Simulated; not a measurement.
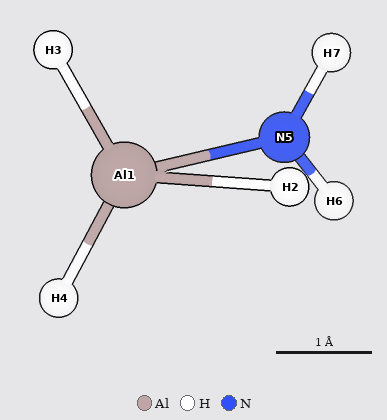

Figure 1. The structure as given in the input (ball-and-stick view, seen at a tilt; atoms are numbered from 1 in the order of the input). Sticks mark near contacts.

**Molecular dynamics of AlNH5 (part 1 of 5)**

System: AlNH5, multiplicity 2.
Method: UKS B3LYP/def2-SVP.

It belongs to a series of runs on one base structure; here: dynamics from the highest image of the converged band. Figures and captions count atoms from 1; the log counts them from 0 in places.

## Log
```
Engine: dft, aarch64-unknown-linux-gnu
Functional definition: B3LYP
  parameter a0 = 0.2
  parameter ax = 0.72
  parameter ac = 0.81
  exchange = (1 - a0 - ax)*slater_x + ax*b88_x + a0*exact_x
  correlation = (1 - ac)*vwn_rpa_c + ac*lyp_c
605 factors; integrals over basis functions are off by at most 3.1e-4 eV
mean field evaluation 1: about -8158.6464 eV, gradient 3.5e1 eV
mean field evaluation 2: about -8146.7516 eV, gradient 5.8e1 eV
mean field evaluation 4: about -8163.8388 eV, gradient 1.0e0 eV
mean field evaluation 8: about -8163.8585 eV, gradient 2.0e-2 eV
mean field evaluation 16: about -8163.8585 eV, gradient 2.6e-5 eV
mean field -8163.85848800 eV, -300.0162657720 hartree, gradient 2.6e-5 eV, S^2 0.752130; 0 other end points of the search recorded, 0 dependent functions left out
the calculation of the forces begins
reference -8163.85872371 eV, -300.0162744343 hartree; 13, 12 occupied and 44, 45 virtual orbitals, 605 factors
md step     0: t =     0.00 fs  T =   100.0 K  F+E_penalty+E_count = -8163.85848800 eV  E_kin = 0.064630 eV  conserved = -8163.79385800 eV  (25 SCF iters)
these checks for a lower state are left out or cut short: starts, cluster_reference, orbital_swaps, neighbouring_geometries, increment
605 factors; integrals over basis functions are off by at most 3.1e-4 eV
mean field -8163.85806402 eV, -300.0162501911 hartree, gradient 9.2e-6 eV, S^2 0.752097; 0 other end points of the search recorded, 0 dependent functions left out
the calculation of the forces begins
reference -8163.85829948 eV, -300.0162588439 hartree; 13, 12 occupied and 44, 45 virtual orbitals, 605 factors
md step     1: t =     0.50 fs  T =    99.4 K  F+E_penalty+E_count = -8163.85806402 eV  E_kin = 0.064212 eV  conserved = -8163.79385206 eV  (24 SCF iters)
[... from here on the SCF iterations and repeated set-up lines of each step are left out, up to the last step ...]
md step     2: t =     1.00 fs  T =    97.9 K  F+E_penalty+E_count = -8163.85709115 eV  E_kin = 0.063254 eV  conserved = -8163.79383699 eV  (24 SCF iters)
md step     3: t =     1.50 fs  T =    95.9 K  F+E_penalty+E_count = -8163.85580447 eV  E_kin = 0.061989 eV  conserved = -8163.79381508 eV  (24 SCF iters)
md step     4: t =     2.00 fs  T =    94.0 K  F+E_penalty+E_count = -8163.85454793 eV  E_kin = 0.060759 eV  conserved = -8163.79378927 eV  (24 SCF iters)
md step     5: t =     2.50 fs  T =    92.8 K  F+E_penalty+E_count = -8163.85372845 eV  E_kin = 0.059967 eV  conserved = -8163.79376191 eV  (24 SCF iters)
md step     6: t =     3.00 fs  T =    92.9 K  F+E_penalty+E_count = -8163.85377882 eV  E_kin = 0.060045 eV  conserved = -8163.79373411 eV  (24 SCF iters)
md step     7: t =     3.50 fs  T =    95.1 K  F+E_penalty+E_count = -8163.85514201 eV  E_kin = 0.061437 eV  conserved = -8163.79370509 eV  (24 SCF iters)
md step     8: t =     4.00 fs  T =   100.0 K  F+E_penalty+E_count = -8163.85828268 eV  E_kin = 0.064610 eV  conserved = -8163.79367295 eV  (24 SCF iters)
md step     9: t =     4.50 fs  T =   108.4 K  F+E_penalty+E_count = -8163.86371771 eV  E_kin = 0.070082 eV  conserved = -8163.79363549 eV  (24 SCF iters)
md step    10: t =     5.00 fs  T =   121.4 K  F+E_penalty+E_count = -8163.87205217 eV  E_kin = 0.078461 eV  conserved = -8163.79359135 eV  (24 SCF iters)
md step    11: t =     5.50 fs  T =   140.0 K  F+E_penalty+E_count = -8163.88400448 eV  E_kin = 0.090463 eV  conserved = -8163.79354108 eV  (26 SCF iters)
md step    12: t =     6.00 fs  T =   165.4 K  F+E_penalty+E_count = -8163.90040474 eV  E_kin = 0.106916 eV  conserved = -8163.79348868 eV  (26 SCF iters)
md step    13: t =     6.50 fs  T =   199.1 K  F+E_penalty+E_count = -8163.92214560 eV  E_kin = 0.128702 eV  conserved = -8163.79344372 eV  (24 SCF iters)
md step    14: t =     7.00 fs  T =   242.3 K  F+E_penalty+E_count = -8163.95005275 eV  E_kin = 0.156627 eV  conserved = -8163.79342571 eV  (24 SCF iters)
md step    15: t =     7.50 fs  T =   295.8 K  F+E_penalty+E_count = -8163.98461741 eV  E_kin = 0.191147 eV  conserved = -8163.79347003 eV  (24 SCF iters)
md step    16: t =     8.00 fs  T =   358.8 K  F+E_penalty+E_count = -8164.02551519 eV  E_kin = 0.231884 eV  conserved = -8163.79363085 eV  (24 SCF iters)
md step    17: t =     8.50 fs  T =   428.4 K  F+E_penalty+E_count = -8164.07087383 eV  E_kin = 0.276900 eV  conserved = -8163.79397387 eV  (24 SCF iters)
md step    18: t =     9.00 fs  T =   498.1 K  F+E_penalty+E_count = -8164.11643042 eV  E_kin = 0.321893 eV  conserved = -8163.79453713 eV  (24 SCF iters)
md step    19: t =     9.50 fs  T =   556.9 K  F+E_penalty+E_count = -8164.15516978 eV  E_kin = 0.359924 eV  conserved = -8163.79524532 eV  (24 SCF iters)
md step    20: t =    10.00 fs  T =   592.4 K  F+E_penalty+E_count = -8164.17867049 eV  E_kin = 0.382866 eV  conserved = -8163.79580436 eV  (25 SCF iters)
md step    21: t =    10.50 fs  T =   596.9 K  F+E_penalty+E_count = -8164.18152143 eV  E_kin = 0.385809 eV  conserved = -8163.79571285 eV  (24 SCF iters)
md step    22: t =    11.00 fs  T =   578.2 K  F+E_penalty+E_count = -8164.16827113 eV  E_kin = 0.373659 eV  conserved = -8163.79461173 eV  (24 SCF iters)
md step    23: t =    11.50 fs  T =   564.2 K  F+E_penalty+E_count = -8164.15759595 eV  E_kin = 0.364674 eV  conserved = -8163.79292158 eV  (24 SCF iters)
md step    24: t =    12.00 fs  T =   593.0 K  F+E_penalty+E_count = -8164.17518048 eV  E_kin = 0.383231 eV  conserved = -8163.79194982 eV  (25 SCF iters)
md step    25: t =    12.50 fs  T =   684.4 K  F+E_penalty+E_count = -8164.23502873 eV  E_kin = 0.442317 eV  conserved = -8163.79271186 eV  (25 SCF iters)
md step    26: t =    13.00 fs  T =   821.6 K  F+E_penalty+E_count = -8164.32571043 eV  E_kin = 0.531014 eV  conserved = -8163.79469670 eV  (25 SCF iters)
md step    27: t =    13.50 fs  T =   961.2 K  F+E_penalty+E_count = -8164.41766400 eV  E_kin = 0.621212 eV  conserved = -8163.79645173 eV  (24 SCF iters)
md step    28: t =    14.00 fs  T =  1062.6 K  F+E_penalty+E_count = -8164.48381564 eV  E_kin = 0.686741 eV  conserved = -8163.79707425 eV  (24 SCF iters)
md step    29: t =    14.50 fs  T =  1108.9 K  F+E_penalty+E_count = -8164.51331373 eV  E_kin = 0.716664 eV  conserved = -8163.79664956 eV  (24 SCF iters)
md step    30: t =    15.00 fs  T =  1107.2 K  F+E_penalty+E_count = -8164.51129492 eV  E_kin = 0.715587 eV  conserved = -8163.79570832 eV  (25 SCF iters)
md step    31: t =    15.50 fs  T =  1078.1 K  F+E_penalty+E_count = -8164.49150274 eV  E_kin = 0.696796 eV  conserved = -8163.79470672 eV  (24 SCF iters)
md step    32: t =    16.00 fs  T =  1045.1 K  F+E_penalty+E_count = -8164.46933218 eV  E_kin = 0.675451 eV  conserved = -8163.79388094 eV  (26 SCF iters)
md step    33: t =    16.50 fs  T =  1028.3 K  F+E_penalty+E_count = -8164.45789619 eV  E_kin = 0.664586 eV  conserved = -8163.79331015 eV  (26 SCF iters)
md step    34: t =    17.00 fs  T =  1042.0 K  F+E_penalty+E_count = -8164.46647273 eV  E_kin = 0.673459 eV  conserved = -8163.79301380 eV  (24 SCF iters)
md step    35: t =    17.50 fs  T =  1093.9 K  F+E_penalty+E_count = -8164.49997795 eV  E_kin = 0.706964 eV  conserved = -8163.79301414 eV  (24 SCF iters)
md step    36: t =    18.00 fs  T =  1183.9 K  F+E_penalty+E_count = -8164.55852860 eV  E_kin = 0.765172 eV  conserved = -8163.79335611 eV  (24 SCF iters)
md step    37: t =    18.50 fs  T =  1303.9 K  F+E_penalty+E_count = -8164.63677717 eV  E_kin = 0.842685 eV  conserved = -8163.79409210 eV  (25 SCF iters)
md step    38: t =    19.00 fs  T =  1435.9 K  F+E_penalty+E_count = -8164.72326553 eV  E_kin = 0.928036 eV  conserved = -8163.79522927 eV  (24 SCF iters)
md step    39: t =    19.50 fs  T =  1553.5 K  F+E_penalty+E_count = -8164.80065707 eV  E_kin = 1.004039 eV  conserved = -8163.79661827 eV  (24 SCF iters)
md step    40: t =    20.00 fs  T =  1625.8 K  F+E_penalty+E_count = -8164.84855284 eV  E_kin = 1.050764 eV  conserved = -8163.79778932 eV  (24 SCF iters)
md step    41: t =    20.50 fs  T =  1629.6 K  F+E_penalty+E_count = -8164.85111572 eV  E_kin = 1.053216 eV  conserved = -8163.79789934 eV  (26 SCF iters)
md step    42: t =    21.00 fs  T =  1567.9 K  F+E_penalty+E_count = -8164.80951786 eV  E_kin = 1.013303 eV  conserved = -8163.79621496 eV  (24 SCF iters)
md step    43: t =    21.50 fs  T =  1482.3 K  F+E_penalty+E_count = -8164.75128254 eV  E_kin = 0.958005 eV  conserved = -8163.79327720 eV  (24 SCF iters)
md step    44: t =    22.00 fs  T =  1437.6 K  F+E_penalty+E_count = -8164.72048670 eV  E_kin = 0.929138 eV  conserved = -8163.79134890 eV  (24 SCF iters)
md step    45: t =    22.50 fs  T =  1474.2 K  F+E_penalty+E_count = -8164.74509455 eV  E_kin = 0.952804 eV  conserved = -8163.79229104 eV  (24 SCF iters)
md step    46: t =    23.00 fs  T =  1572.4 K  F+E_penalty+E_count = -8164.81141313 eV  E_kin = 1.016260 eV  conserved = -8163.79515289 eV  (24 SCF iters)
md step    47: t =    23.50 fs  T =  1670.4 K  F+E_penalty+E_count = -8164.87706046 eV  E_kin = 1.079605 eV  conserved = -8163.79745587 eV  (24 SCF iters)
md step    48: t =    24.00 fs  T =  1714.3 K  F+E_penalty+E_count = -8164.90592657 eV  E_kin = 1.107965 eV  conserved = -8163.79796140 eV  (24 SCF iters)
md step    49: t =    24.50 fs  T =  1687.4 K  F+E_penalty+E_count = -8164.88765270 eV  E_kin = 1.090576 eV  conserved = -8163.79707688 eV  (24 SCF iters)
md step    50: t =    25.00 fs  T =  1605.8 K  F+E_penalty+E_count = -8164.83352240 eV  E_kin = 1.037823 eV  conserved = -8163.79569975 eV  (24 SCF iters)
md step    51: t =    25.50 fs  T =  1499.7 K  F+E_penalty+E_count = -8164.76368629 eV  E_kin = 0.969240 eV  conserved = -8163.79444601 eV  (24 SCF iters)
md step    52: t =    26.00 fs  T =  1398.6 K  F+E_penalty+E_count = -8164.69746652 eV  E_kin = 0.903906 eV  conserved = -8163.79356002 eV  (24 SCF iters)
md step    53: t =    26.50 fs  T =  1324.3 K  F+E_penalty+E_count = -8164.64899924 eV  E_kin = 0.855925 eV  conserved = -8163.79307423 eV  (24 SCF iters)
md step    54: t =    27.00 fs  T =  1289.3 K  F+E_penalty+E_count = -8164.62623853 eV  E_kin = 0.833280 eV  conserved = -8163.79295891 eV  (24 SCF iters)
md step    55: t =    27.50 fs  T =  1296.5 K  F+E_penalty+E_count = -8164.63114200 eV  E_kin = 0.837941 eV  conserved = -8163.79320143 eV  (24 SCF iters)
md step    56: t =    28.00 fs  T =  1339.9 K  F+E_penalty+E_count = -8164.65979960 eV  E_kin = 0.865974 eV  conserved = -8163.79382603 eV  (25 SCF iters)
md step    57: t =    28.50 fs  T =  1403.9 K  F+E_penalty+E_count = -8164.70219476 eV  E_kin = 0.907337 eV  conserved = -8163.79485803 eV  (24 SCF iters)
md step    58: t =    29.00 fs  T =  1463.6 K  F+E_penalty+E_count = -8164.74217362 eV  E_kin = 0.945955 eV  conserved = -8163.79621844 eV  (24 SCF iters)
md step    59: t =    29.50 fs  T =  1488.0 K  F+E_penalty+E_count = -8164.75923943 eV  E_kin = 0.961691 eV  conserved = -8163.79754842 eV  (24 SCF iters)
md step    60: t =    30.00 fs  T =  1449.1 K  F+E_penalty+E_count = -8164.73465592 eV  E_kin = 0.936577 eV  conserved = -8163.79807919 eV  (24 SCF iters)
md step    61: t =    30.50 fs  T =  1340.3 K  F+E_penalty+E_count = -8164.66315308 eV  E_kin = 0.866227 eV  conserved = -8163.79692651 eV  (24 SCF iters)
md step    62: t =    31.00 fs  T =  1192.5 K  F+E_penalty+E_count = -8164.56489613 eV  E_kin = 0.770740 eV  conserved = -8163.79415649 eV  (24 SCF iters)
md step    63: t =    31.50 fs  T =  1068.7 K  F+E_penalty+E_count = -8164.48237820 eV  E_kin = 0.690690 eV  conserved = -8163.79168843 eV  (25 SCF iters)
md step    64: t =    32.00 fs  T =  1021.2 K  F+E_penalty+E_count = -8164.45182149 eV  E_kin = 0.659994 eV  conserved = -8163.79182783 eV  (24 SCF iters)
md step    65: t =    32.50 fs  T =  1047.1 K  F+E_penalty+E_count = -8164.47112858 eV  E_kin = 0.676752 eV  conserved = -8163.79437624 eV  (24 SCF iters)
md step    66: t =    33.00 fs  T =  1091.9 K  F+E_penalty+E_count = -8164.50257926 eV  E_kin = 0.705675 eV  conserved = -8163.79690386 eV  (24 SCF iters)
md step    67: t =    33.50 fs  T =  1097.1 K  F+E_penalty+E_count = -8164.50678164 eV  E_kin = 0.709065 eV  conserved = -8163.79771708 eV  (24 SCF iters)
md step    68: t =    34.00 fs  T =  1038.8 K  F+E_penalty+E_count = -8164.46836171 eV  E_kin = 0.671395 eV  conserved = -8163.79696625 eV  (25 SCF iters)
md step    69: t =    34.50 fs  T =   928.8 K  F+E_penalty+E_count = -8164.39589185 eV  E_kin = 0.600302 eV  conserved = -8163.79558963 eV  (24 SCF iters)
md step    70: t =    35.00 fs  T =   796.2 K  F+E_penalty+E_count = -8164.30890550 eV  E_kin = 0.514594 eV  conserved = -8163.79431137 eV  (25 SCF iters)
md step    71: t =    35.50 fs  T =   670.4 K  F+E_penalty+E_count = -8164.22671634 eV  E_kin = 0.433296 eV  conserved = -8163.79341991 eV  (26 SCF iters)
md step    72: t =    36.00 fs  T =   573.1 K  F+E_penalty+E_count = -8164.16334031 eV  E_kin = 0.370407 eV  conserved = -8163.79293321 eV  (26 SCF iters)
md step    73: t =    36.50 fs  T =   516.6 K  F+E_penalty+E_count = -8164.12664780 eV  E_kin = 0.333857 eV  conserved = -8163.79279102 eV  (25 SCF iters)
md step    74: t =    37.00 fs  T =   504.4 K  F+E_penalty+E_count = -8164.11897115 eV  E_kin = 0.326006 eV  conserved = -8163.79296487 eV  (25 SCF iters)
md step    75: t =    37.50 fs  T =   532.2 K  F+E_penalty+E_count = -8164.13746909 eV  E_kin = 0.343986 eV  conserved = -8163.79348357 eV  (26 SCF iters)
md step    76: t =    38.00 fs  T =   587.1 K  F+E_penalty+E_count = -8164.17382132 eV  E_kin = 0.379430 eV  conserved = -8163.79439149 eV  (25 SCF iters)
md step    77: t =    38.50 fs  T =   647.2 K  F+E_penalty+E_count = -8164.21389860 eV  E_kin = 0.418257 eV  conserved = -8163.79564144 eV  (26 SCF iters)
md step    78: t =    39.00 fs  T =   684.1 K  F+E_penalty+E_count = -8164.23905922 eV  E_kin = 0.442133 eV  conserved = -8163.79692584 eV  (26 SCF iters)
md step    79: t =    39.50 fs  T =   671.4 K  F+E_penalty+E_count = -8164.23148360 eV  E_kin = 0.433936 eV  conserved = -8163.79754713 eV  (26 SCF iters)
md step    80: t =    40.00 fs  T =   600.7 K  F+E_penalty+E_count = -8164.18490425 eV  E_kin = 0.388246 eV  conserved = -8163.79665846 eV  (26 SCF iters)
md step    81: t =    40.50 fs  T =   498.2 K  F+E_penalty+E_count = -8164.11620787 eV  E_kin = 0.321997 eV  conserved = -8163.79421072 eV  (26 SCF iters)
md step    82: t =    41.00 fs  T =   421.2 K  F+E_penalty+E_count = -8164.06405860 eV  E_kin = 0.272201 eV  conserved = -8163.79185750 eV  (25 SCF iters)
md step    83: t =    41.50 fs  T =   420.7 K  F+E_penalty+E_count = -8164.06372597 eV  E_kin = 0.271922 eV  conserved = -8163.79180437 eV  (26 SCF iters)
md step    84: t =    42.00 fs  T =   498.1 K  F+E_penalty+E_count = -8164.11602786 eV  E_kin = 0.321921 eV  conserved = -8163.79410688 eV  (26 SCF iters)
md step    85: t =    42.50 fs  T =   603.4 K  F+E_penalty+E_count = -8164.18656063 eV  E_kin = 0.389978 eV  conserved = -8163.79658249 eV  (25 SCF iters)
md step    86: t =    43.00 fs  T =   679.0 K  F+E_penalty+E_count = -8164.23634394 eV  E_kin = 0.438831 eV  conserved = -8163.79751255 eV  (25 SCF iters)
md step    87: t =    43.50 fs  T =   697.6 K  F+E_penalty+E_count = -8164.24779995 eV  E_kin = 0.450869 eV  conserved = -8163.79693091 eV  (25 SCF iters)
md step    88: t =    44.00 fs  T =   666.3 K  F+E_penalty+E_count = -8164.22637910 eV  E_kin = 0.430650 eV  conserved = -8163.79572914 eV  (25 SCF iters)
md step    89: t =    44.50 fs  T =   609.3 K  F+E_penalty+E_count = -8164.18840773 eV  E_kin = 0.393784 eV  conserved = -8163.79462395 eV  (25 SCF iters)
md step    90: t =    45.00 fs  T =   551.2 K  F+E_penalty+E_count = -8164.15013139 eV  E_kin = 0.356253 eV  conserved = -8163.79387871 eV  (26 SCF iters)
md step    91: t =    45.50 fs  T =   509.9 K  F+E_penalty+E_count = -8164.12304009 eV  E_kin = 0.329570 eV  conserved = -8163.79347013 eV  (25 SCF iters)
md step    92: t =    46.00 fs  T =   495.6 K  F+E_penalty+E_count = -8164.11363229 eV  E_kin = 0.320324 eV  conserved = -8163.79330836 eV  (26 SCF iters)
md step    93: t =    46.50 fs  T =   512.3 K  F+E_penalty+E_count = -8164.12446400 eV  E_kin = 0.331104 eV  conserved = -8163.79336034 eV  (25 SCF iters)
md step    94: t =    47.00 fs  T =   558.4 K  F+E_penalty+E_count = -8164.15457327 eV  E_kin = 0.360903 eV  conserved = -8163.79367010 eV  (25 SCF iters)
md step    95: t =    47.50 fs  T =   626.0 K  F+E_penalty+E_count = -8164.19890290 eV  E_kin = 0.404592 eV  conserved = -8163.79431122 eV  (26 SCF iters)
md step    96: t =    48.00 fs  T =   699.6 K  F+E_penalty+E_count = -8164.24743324 eV  E_kin = 0.452142 eV  conserved = -8163.79529084 eV  (24 SCF iters)
md step    97: t =    48.50 fs  T =   756.8 K  F+E_penalty+E_count = -8164.28550966 eV  E_kin = 0.489098 eV  conserved = -8163.79641169 eV  (24 SCF iters)
md step    98: t =    49.00 fs  T =   774.0 K  F+E_penalty+E_count = -8164.29739083 eV  E_kin = 0.500246 eV  conserved = -8163.79714500 eV  (24 SCF iters)
md step    99: t =    49.50 fs  T =   739.2 K  F+E_penalty+E_count = -8164.27449213 eV  E_kin = 0.477739 eV  conserved = -8163.79675276 eV  (24 SCF iters)
md step   100: t =    50.00 fs  T =   666.7 K  F+E_penalty+E_count = -8164.22581690 eV  E_kin = 0.430870 eV  conserved = -8163.79494711 eV  (24 SCF iters)
md step   101: t =    50.50 fs  T =   600.1 K  F+E_penalty+E_count = -8164.18057456 eV  E_kin = 0.387813 eV  conserved = -8163.79276157 eV  (24 SCF iters)
md step   102: t =    51.00 fs  T =   587.5 K  F+E_penalty+E_count = -8164.17181301 eV  E_kin = 0.379694 eV  conserved = -8163.79211949 eV  (25 SCF iters)
md step   103: t =    51.50 fs  T =   642.6 K  F+E_penalty+E_count = -8164.20900279 eV  E_kin = 0.415319 eV  conserved = -8163.79368360 eV  (25 SCF iters)
md step   104: t =    52.00 fs  T =   731.9 K  F+E_penalty+E_count = -8164.26897665 eV  E_kin = 0.473025 eV  conserved = -8163.79595198 eV  (26 SCF iters)
md step   105: t =    52.50 fs  T =   804.2 K  F+E_penalty+E_count = -8164.31692338 eV  E_kin = 0.519769 eV  conserved = -8163.79715409 eV  (24 SCF iters)
md step   106: t =    53.00 fs  T =   828.3 K  F+E_penalty+E_count = -8164.33227537 eV  E_kin = 0.535344 eV  conserved = -8163.79693158 eV  (24 SCF iters)
md step   107: t =    53.50 fs  T =   803.9 K  F+E_penalty+E_count = -8164.31555337 eV  E_kin = 0.519577 eV  conserved = -8163.79597670 eV  (24 SCF iters)
md step   108: t =    54.00 fs  T =   749.5 K  F+E_penalty+E_count = -8164.27938681 eV  E_kin = 0.484381 eV  conserved = -8163.79500550 eV  (25 SCF iters)
md step   109: t =    54.50 fs  T =   686.4 K  F+E_penalty+E_count = -8164.23792322 eV  E_kin = 0.443609 eV  conserved = -8163.79431387 eV  (25 SCF iters)
md step   110: t =    55.00 fs  T =   631.2 K  F+E_penalty+E_count = -8164.20185272 eV  E_kin = 0.407977 eV  conserved = -8163.79387595 eV  (25 SCF iters)
md step   111: t =    55.50 fs  T =   595.1 K  F+E_penalty+E_count = -8164.17821285 eV  E_kin = 0.384621 eV  conserved = -8163.79359213 eV  (25 SCF iters)
md step   112: t =    56.00 fs  T =   585.1 K  F+E_penalty+E_count = -8164.17156621 eV  E_kin = 0.378132 eV  conserved = -8163.79343418 eV  (25 SCF iters)
md step   113: t =    56.50 fs  T =   604.7 K  F+E_penalty+E_count = -8164.18430849 eV  E_kin = 0.390839 eV  conserved = -8163.79346961 eV  (26 SCF iters)
md step   114: t =    57.00 fs  T =   652.7 K  F+E_penalty+E_count = -8164.21567373 eV  E_kin = 0.421866 eV  conserved = -8163.79380768 eV  (25 SCF iters)
md step   115: t =    57.50 fs  T =   720.5 K  F+E_penalty+E_count = -8164.26019922 eV  E_kin = 0.465685 eV  conserved = -8163.79451430 eV  (25 SCF iters)
md step   116: t =    58.00 fs  T =   791.4 K  F+E_penalty+E_count = -8164.30698265 eV  E_kin = 0.511485 eV  conserved = -8163.79549789 eV  (25 SCF iters)
md step   117: t =    58.50 fs  T =   843.4 K  F+E_penalty+E_count = -8164.34145112 eV  E_kin = 0.545060 eV  conserved = -8163.79639156 eV  (25 SCF iters)
md step   118: t =    59.00 fs  T =   858.2 K  F+E_penalty+E_count = -8164.35121844 eV  E_kin = 0.554656 eV  conserved = -8163.79656271 eV  (26 SCF iters)
md step   119: t =    59.50 fs  T =   835.3 K  F+E_penalty+E_count = -8164.33535439 eV  E_kin = 0.539837 eV  conserved = -8163.79551730 eV  (25 SCF iters)
md step   120: t =    60.00 fs  T =   800.0 K  F+E_penalty+E_count = -8164.31069098 eV  E_kin = 0.517015 eV  conserved = -8163.79367615 eV  (25 SCF iters)
```

Run time: the B3LYP/def2-SVP dynamics run behind this (7 atoms in its input) took 5.3 min (wall time) on one thread of Arm Neoverse V2, with a peak memory of 0.12 GiB. Launch command: `dft run input.yaml --threads 1 --pin off --max-ram 2048MiB --backend cpu --events-out ev --progress --plain --runs-dir out`. The host was shared, so the time is rough. The program was a development build.
